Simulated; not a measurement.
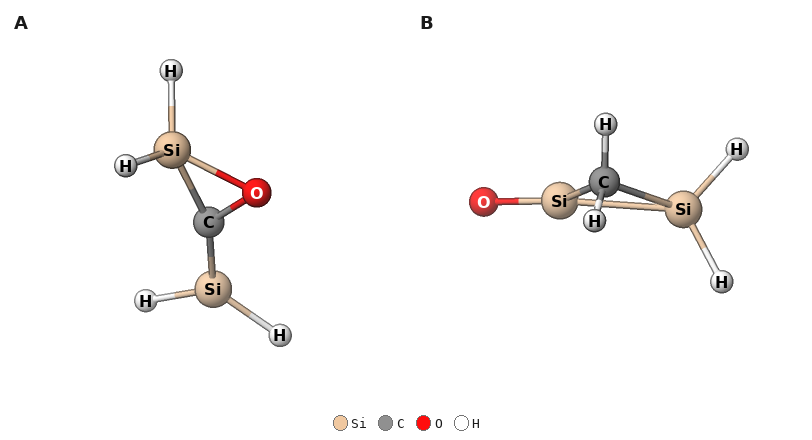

2 stationary structures of one formula. Geometries: PBE0-D4/def2-TZVP. Electronic energies: PBE0-D4/def2-TZVP, without zero-point energy. No frequency run is at hand to confirm each as a minimum.

**Are they conformers, stereoisomers or constitutional isomers?**

They are constitutional isomers of CH4OSi2: A `[SiH2]=C1O[SiH2]1`, B `O=[Si]1C[SiH2]1`.

**Rank them by energy, lowest first.**

B is lowest (Cs); A lies 32.9 kcal/mol above it (Cs).

Give E(B) − E(A) in kcal/mol at these levels too: B3LYP-D4/def2-TZVPP; PBE0-D4/def2-TZVP; PBE0-D4/def2-TZVPP; RHF-CCSD(T) (frozen core)/def2-TZVPP; PBE-D4/def2-TZVPP; r2SCAN-D4/def2-TZVPP; ωB97M-V/def2-TZVPP.

| level | E(B) − E(A) (kcal/mol) |
| --- | --- |
| B3LYP-D4/def2-TZVPP | −31.1 |
| PBE0-D4/def2-TZVP | −32.9 |
| PBE0-D4/def2-TZVPP | −33.2 |
| RHF-CCSD(T) (frozen core)/def2-TZVPP | −31.9 |
| PBE-D4/def2-TZVPP | −32.6 |
| r2SCAN-D4/def2-TZVPP | −32.0 |
| ωB97M-V/def2-TZVPP | −32.6 |

Cost: 14 timed runs behind this (inputs of 8 atoms) took 1.9 to 74 s of wall time each (median 4.5 s), on 2 threads of Arm Neoverse V2 or Intel Xeon Platinum 8175M. The hosts were shared with other jobs. The program was a development build.
